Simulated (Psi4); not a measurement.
Excited-state calculation of GaNH2F2

GaNH2F2, SMILES [NH2][Ga]([F])[F], computed with TDA (wB97X)/cc-pVTZ, RKS (Psi4 1.11).

The geometry comes from this level: PBE0-D4/def2-TZVP.

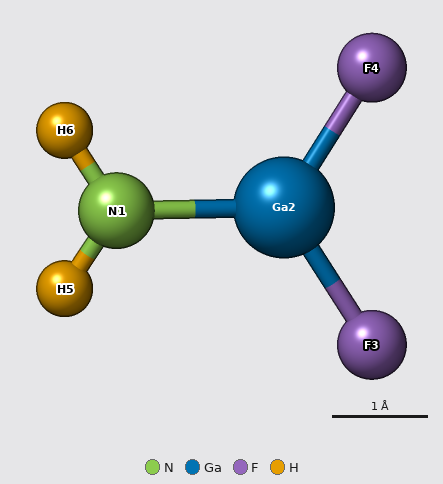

**Figure 1.** The structure (ball-and-stick view, seen on its broad side; atoms are numbered from 1 in the order of the input). Sticks mark near contacts. Bond lengths as drawn: F–Ga 1.74 Å, Ga–N 1.79 Å and H–N 1.01 Å.

## The input (f2gah2n.py)
```python
import psi4

psi4.set_memory('1600 MB')
psi4.set_num_threads(1)
psi4.core.set_output_file('f2gah2n.out', False)

mol = psi4.geometry("""
N     -0.56219352     1.82112907    -0.32635570
Ga     0.53706016    -1.35172110     0.07936850
F      3.18418852    -2.08172230     1.88537975
F     -0.86039230    -3.90738671    -1.44261692
H      0.04743213     3.22160510     0.80445641
H     -2.26672649     2.17715347    -1.08734841
units au
symmetry c1
""")

options = {'basis': 'cc-pVTZ', 'puream': True, 'scf_type': 'df', 'dft_radial_points': 99, 'dft_spherical_points': 590, 'save_jk': True, 'df_basis_scf': 'def2-universal-jkfit'}
psi4.set_options(options)

from psi4.driver.procrouting.response.scf_response import tdscf_excitations
e, wfn = psi4.energy('wb97x', return_wfn=True)
states = tdscf_excitations(wfn, states=2, tda=True)
for k, s in enumerate(states, 1):
    print(f"root {k}: {s['EXCITATION ENERGY'] * 27.211386:.4f} eV  f = {s['OSCILLATOR STRENGTH (LEN)']:.4f}  {s['SYMMETRY']}")
print(f'wb97x energy: {e:.10f} Eh')
```

Launched with:
```bash
python f2gah2n.py
```

## What the program printed
```
=> Loading Basis Set <=

    Name: CC-PVTZ
    Role: ORBITAL
    Keyword: BASIS

         ---------------------------------------------------------
                                   SCF
                              RKS Reference
                        1 Threads,   1525 MiB Core
         ---------------------------------------------------------

  ==> Geometry <==

    Molecular point group: c1
    Full point group: C1

    Geometry (in Bohr), charge = 0, multiplicity = 1:

       Center              X                  Y                   Z               Mass
    ------------   -----------------  -----------------  -----------------  -----------------
         N           -1.140165385076     3.252784105160    -0.399782871111    14.003074004430
         GA          -0.040911705076     0.079933935160     0.005941328889    68.925573500000
         F            2.606216654924    -0.650067264840     1.811952578889    18.998403162730
         F           -1.438364165076    -2.475731674840    -1.516044091111    18.998403162730
         H           -0.530539735076     4.653260135160     0.731029238889     1.007825032230
         H           -2.844698355076     3.608808505160    -1.160775581111     1.007825032230

  Running in c1 symmetry.

  Rotational constants: A =      0.20229  B =      0.19051  C =      0.09820 [cm^-1]
  Rotational constants: A =   6064.50527  B =   5711.32640  C =   2943.94755 [MHz]
  Nuclear repulsion =  296.371046466717985

  Charge       = 0
  Multiplicity = 1
  Electrons    = 58
  Nalpha       = 29
  Nbeta        = 29

  ==> Algorithm <==

  SCF Algorithm Type is DF.
  DIIS enabled.
  MOM disabled.
  Fractional occupation disabled.
  Guess Type is SAD.
  Energy threshold   = 1.00e-06
  Density threshold  = 1.00e-06
  Integral threshold = 1.00e-12

  ==> Primary Basis <==

  Basis Set: CC-PVTZ
    Blend: CC-PVTZ
    Number of shells: 57
    Number of basis functions: 161
    Number of Cartesian functions: 184
    Spherical Harmonics?: true
    Max angular momentum: 3

  ==> DFT Potential <==

   => LibXC <=

    Version 7.1.2

   => Composite Functional: WB97X <=

    wB97X Hyb-GGA Exchange-Correlation Functional

    Deriv               =              1
    GGA                 =           TRUE
    Meta                =          FALSE

    Exchange Hybrid     =           TRUE
    MP2 Hybrid          =          FALSE

   => Exchange-Correlation Functionals <=

    1.0000   wB97X range-separated functional

   => Exact (HF) Exchange <=

    0.8423            HF,LR [omega = 0.3000]
    0.1577               HF

   => LibXC Density Thresholds  <==

    XC_HYB_GGA_XC_WB97X:  1.00E-14

   => Molecular Quadrature <=

    Radial Scheme          =       TREUTLER
    Pruning Scheme         =           NONE
    Nuclear Scheme         =       TREUTLER

    Blocking Scheme        =         OCTREE
    BS radius alpha        =              1
    Pruning alpha          =              1
    Radial Points          =             99
    Spherical Points       =            590
    Total Points           =         336127
    Total Blocks           =           2445
    Max Points             =            256
    Max Functions          =            161
    Weights Tolerance      =       1.00E-15

   => Loading Basis Set <=

    Name: DEF2-UNIVERSAL-JKFIT
    Role: JKFIT
    Keyword: DF_BASIS_SCF

  ==> Integral Setup <==

  DFHelper Memory: AOs need 0.300 GiB; user supplied 0.300 GiB.
  SCF_SUBTYPE=INCORE selected. In-core MEM_DF algorithm will be used.
  Using in-core AOs.

  ==> MemDFJK: Density-Fitted J/K Matrices <==

    J tasked:                   Yes
    K tasked:                   Yes
    wK tasked:                  Yes
    Omega:                3.000E-01
    Memory [MiB]:               307
    Algorithm:                 Core
    Schwarz Cutoff:           1E-12
    Mask sparsity (%):       5.5708
    Fitting Condition:        1E-10

   => Auxiliary Basis Set <=

  Basis Set: DEF2-UNIVERSAL-JKFIT
    Blend: DEF2-UNIVERSAL-JKFIT
    Number of shells: 147
    Number of basis functions: 533
    Number of Cartesian functions: 690
    Spherical Harmonics?: true
    Max angular momentum: 5

  Cached 50.0% of DFT collocation blocks in 0.543 [GiB].

  Minimum eigenvalue in the overlap matrix is 1.4523943853E-03.
  Reciprocal condition number of the overlap matrix is 2.4183938127E-04.
    Using symmetric orthogonalization.

  ==> Pre-Iterations <==

  SCF Guess: Superposition of Atomic Densities via on-the-fly atomic UHF (no occupation information).

   -------------------------
    Irrep   Nso     Nmo
   -------------------------
     A        161     161
   -------------------------
    Total     161     161
   -------------------------

  ==> Iterations <==

                           Total Energy        Delta E     RMS |[F,P]|

   @DF-RKS iter SAD: -2176.64196063123927   -2.17664e+03   0.00000e+00
   @DF-RKS iter   1: -2179.57106044697821   -2.92910e+00   1.25080e-02 DIIS/ADIIS
   @DF-RKS iter   2: -2178.84866581233609    7.22395e-01   2.00859e-02 DIIS/ADIIS
   @DF-RKS iter   3: -2180.72484373780799   -1.87618e+00   7.51671e-04 DIIS/ADIIS
   @DF-RKS iter   4: -2180.72758151030030   -2.73777e-03   6.12696e-04 DIIS/ADIIS
   @DF-RKS iter   5: -2180.73075519982604   -3.17369e-03   7.64955e-05 DIIS
   @DF-RKS iter   6: -2180.73083330665622   -7.81068e-05   1.85265e-05 DIIS
   @DF-RKS iter   7: -2180.73083689564282   -3.58899e-06   1.07411e-05 DIIS
   @DF-RKS iter   8: -2180.73083816060080   -1.26496e-06   1.86743e-06 DIIS
   @DF-RKS iter   9: -2180.73083823248544   -7.18846e-08   3.48402e-07 DIIS
  Energy and wave function converged.

  ==> Post-Iterations <==

   Electrons on quadrature grid:
      Ntotal   =   57.9999989570 ; deviation = -1.043e-06

    Orbital Energies [Eh]
    ---------------------

    Doubly Occupied:

       1A   -372.415837     2A    -45.981582     3A    -40.737717
       4A    -40.732405     5A    -40.731558     6A    -24.704819
       7A    -24.704811     8A    -14.405989     9A     -5.638773
      10A     -3.932123    11A     -3.921465    12A     -3.918896
      13A     -1.269728    14A     -1.264007    15A     -1.020030
      16A     -0.988805    17A     -0.986894    18A     -0.985141
      19A     -0.975618    20A     -0.952418    21A     -0.620476
      22A     -0.615627    23A     -0.542537    24A     -0.533050
      25A     -0.519721    26A     -0.500342    27A     -0.493877
      28A     -0.489321    29A     -0.396767

    Virtual:

      30A      0.031460    31A      0.072250    32A      0.128433
      33A      0.139613    34A      0.184840    35A      0.202349
      36A      0.216501    37A      0.258146    38A      0.315704
      39A      0.327011    40A      0.339698    41A      0.346734
      42A      0.376941    43A      0.461390    44A      0.484306
      45A      0.547575    46A      0.578115    47A      0.608108
      48A      0.626662    49A      0.656463    50A      0.739466
      51A      0.778334    52A      0.818902    53A      0.863576
      54A      0.883895    55A      0.952927    56A      0.959513
      57A      0.986313    58A      1.015373    59A      1.021879
      60A      1.028129    61A      1.055132    62A      1.070615
      63A      1.072438    64A      1.094805    65A      1.108138
      66A      1.143545    67A      1.190152    68A      1.233603
      69A      1.236894    70A      1.271574    71A      1.302017
      72A      1.304669    73A      1.435900    74A      1.445688
      75A      1.616316    76A      1.678013    77A      1.678913
      78A      1.729570    79A      1.802052    80A      1.855903
      81A      1.885302    82A      2.008873    83A      2.114748
      84A      2.175953    85A      2.215169    86A      2.221864
      87A      2.322927    88A      2.386994    89A      2.407673
      90A      2.448087    91A      2.471571    92A      2.527007
      93A      2.604784    94A      2.705084    95A      2.877854
      96A      2.878786    97A      2.985847    98A      3.079373
      99A      3.229695   100A      3.303644   101A      3.330733
     102A      3.351368   103A      3.534317   104A      3.610112
     105A      3.696290   106A      3.737520   107A      3.758565
     108A      3.969916   109A      4.000939   110A      4.003434
     111A      4.060465   112A      4.171673   113A      4.206883
     114A      4.306149   115A      4.399708   116A      4.471034
     117A      4.639261   118A      4.773569   119A      4.779236
     120A      4.808947   121A      4.852853   122A      4.893364
     123A      4.905433   124A      5.013862   125A      5.032633
     126A      5.110900   127A      5.423637   128A      5.654981
     129A      5.751499   130A      5.753767   131A      5.796379
     132A      5.956681   133A      6.159168   134A      6.897115
     135A      6.989748   136A      6.997389   137A      6.998511
     138A      7.002408   139A      7.004186   140A      7.007857
     141A      7.010016   142A      7.011974   143A      7.023108
     144A      7.023453   145A      7.026457   146A      7.034847
     147A      7.048566   148A      7.053882   149A      8.385762
     150A      8.410973   151A      8.434928   152A      8.438486
     153A      8.591261   154A      8.600065   155A      8.643843
     156A      8.707438   157A      8.757490   158A      8.877289
     159A     11.016270   160A     11.200311   161A     11.993466

    Final Occupation by Irrep:
              A
    DOCC [    29 ]
    NA   [    29 ]
    NB   [    29 ]

  @DF-RKS Final Energy: -2180.73083823248544

   => Energetics <=

    Nuclear Repulsion Energy =            296.3710464667179849
    One-Electron Energy =               -3629.9780218047021663
    Two-Electron Energy =                1232.7823998330186441
    DFT Exchange-Correlation Energy =     -79.9062627275195894
    Empirical Dispersion Energy =           0.0000000000000000
    VV10 Nonlocal Energy =                  0.0000000000000000
    Total Energy =                      -2180.7308382324854392

Computation Completed

Properties will be evaluated at   0.000000,   0.000000,   0.000000 [a0]

Properties computed using the SCF density matrix

 Multipole Moments:

 ------------------------------------------------------------------------------------
     Multipole            Electronic (a.u.)      Nuclear  (a.u.)        Total (a.u.)
 ------------------------------------------------------------------------------------

 L = 1.  Multiply by 2.5417464519 to convert [e a0] to [Debye]
 Dipole X            :          1.5413124           -2.1139862           -0.5726738
 Dipole Y            :         -4.2236205            5.3773189            1.1536984
 Dipole Z            :          0.4447465           -0.3808689            0.0638777
 Magnitude           :                                                    1.2895952

 ------------------------------------------------------------------------------------

	total time  =         37 seconds =       0.62 minutes

******************************************************************************************
**********                               WARNING                                **********
**********       The names of excited state variables changed between 1.5       **********
**********     and 1.6. For a quick solution, remove the symmetry specifier     **********
**********   from the variable name. For full details, see 'Notes on Psivars'   **********
**********                        in the documentation.                         **********
******************************************************************************************

         ---------------------------------------------------------
                         TDSCF excitation energies
         ---------------------------------------------------------

  ==> Options <==

     Residual threshold  : 1.0000e-04
     Initial guess       : denominators
     Reference           : RHF
     Solver type         : TDA (Davidson)

  ==> Requested Excitations <==

      2 singlet states with A symmetry

  ==> Seeking the lowest 2 singlet states with A symmetry

                         Generalized Davidson Solver

  ==> Options <==

    Max number of iterations        = 60
    Eigenvector tolerance           = 1.0000e-04
    Max number of expansion vectors = 400

  => Iterations <=
                           Max[D[value]]     Max[|R|]   # vectors
  DavidsonSolver iter   1:   3.01734e-01  1.02817e-01      8
  DavidsonSolver iter   2:   1.37756e-02  4.39357e-02     10
  DavidsonSolver iter   3:   1.91363e-03  1.99422e-02     12
  DavidsonSolver iter   4:   2.83914e-04  5.53480e-03     14
  DavidsonSolver iter   5:   4.82317e-05  3.74442e-03     16
  DavidsonSolver iter   6:   1.21579e-05  1.71823e-03     18
  DavidsonSolver iter   7:   2.11883e-06  6.77632e-04     20
  DavidsonSolver iter   8:   2.92188e-07  2.08566e-04     21
  DavidsonSolver iter   9:   2.20338e-08  7.09280e-05     22      Converged

******************************************************************************************
**********                               WARNING                                **********
**********  Length-gauge rotatory strengths are **NOT** gauge-origin invariant  **********
******************************************************************************************

                                    Excitation Energy         Total Energy        Oscillator Strength             Rotatory Strength
     #   Sym: GS->ES (Trans)        au              eV              au          au (length)    au (velocity)    au (length)    au (velocity)
    ---- -------------------- --------------- --------------- --------------- --------------- --------------- --------------- ---------------
     1        A->A (1 A)       0.22169         6.03243        -2180.50915      0.0508          0.0440          0.0001          0.0002
     2        A->A (1 A)       0.28570         7.77425        -2180.44514      0.0316          0.0000          0.0003          0.0000

Contributing excitations
Only contributions with abs(coeff) > 1.00e-01 will be printed:

Excited State    1 (1 A):   0.22169 au   205.53 nm f = 0.0508
  Sums of squares: Xssq =  1.000000e+00
     29a  ->  30a     0.974772 (95.018%)
     29a  ->  31a     0.123309 ( 1.521%)
     29a  ->  32a     0.109147 ( 1.191%)
     29a  ->  36a    -0.113041 ( 1.278%)

Excited State    2 (1 A):   0.28570 au   159.48 nm f = 0.0316
  Sums of squares: Xssq =  1.000000e+00
     28a  ->  30a     0.404146 (16.333%)
     29a  ->  31a    -0.881015 (77.619%)

******************************************************************************************
**********                               WARNING                                **********
**********       The names of excited state variables changed between 1.5       **********
**********     and 1.6. For a quick solution, remove the symmetry specifier     **********
**********   from the variable name. For full details, see 'Notes on Psivars'   **********
**********                        in the documentation.                         **********
******************************************************************************************
```

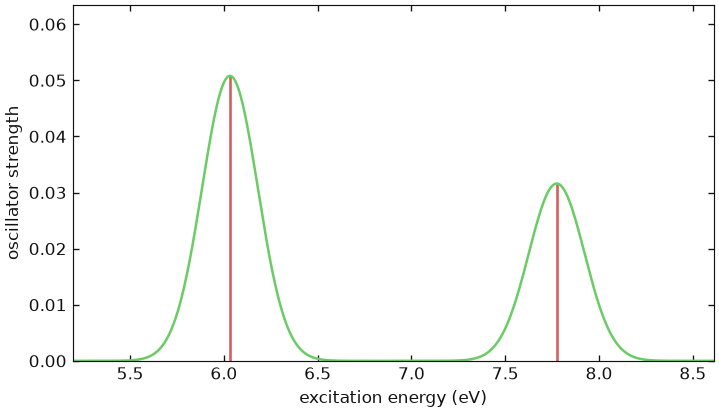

**Figure 2.** Computed excitations as sticks (degenerate states added up, dark ones marked on the axis), with a Gaussian envelope of 0.35 eV full width at half maximum, scaled to the tallest. Of the 2 states the lowest lies at 6.03 eV (f = 0.051); the strongest line is at 6.03 eV, or 206 nm (f = 0.051).

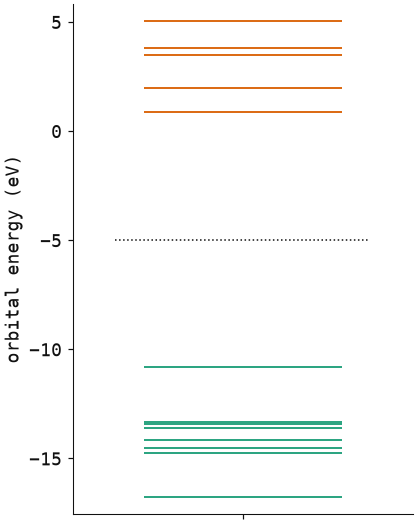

**Figure 3.** Orbital energies near the frontier; the dotted line parts filled from empty levels, and levels within 0.02 eV of each other stand side by side. Highest filled −10.80 eV, lowest empty 0.86 eV, 11.66 eV apart.

## Summary

- outcome: converged
- total energy: −2180.730838 hartree
- basis functions: 161
- HOMO: −10.80 eV
- LUMO: 0.86 eV
- dipole moment: 3.28 D
- lowest excitation: 6.03 eV
- hardware: 1 thread of Intel Xeon @ 2.50GHz (Skylake/Cascade Lake), 160 GiB of memory available, shared host
- wall time: 92 s
- peak memory: 1.5 GiB
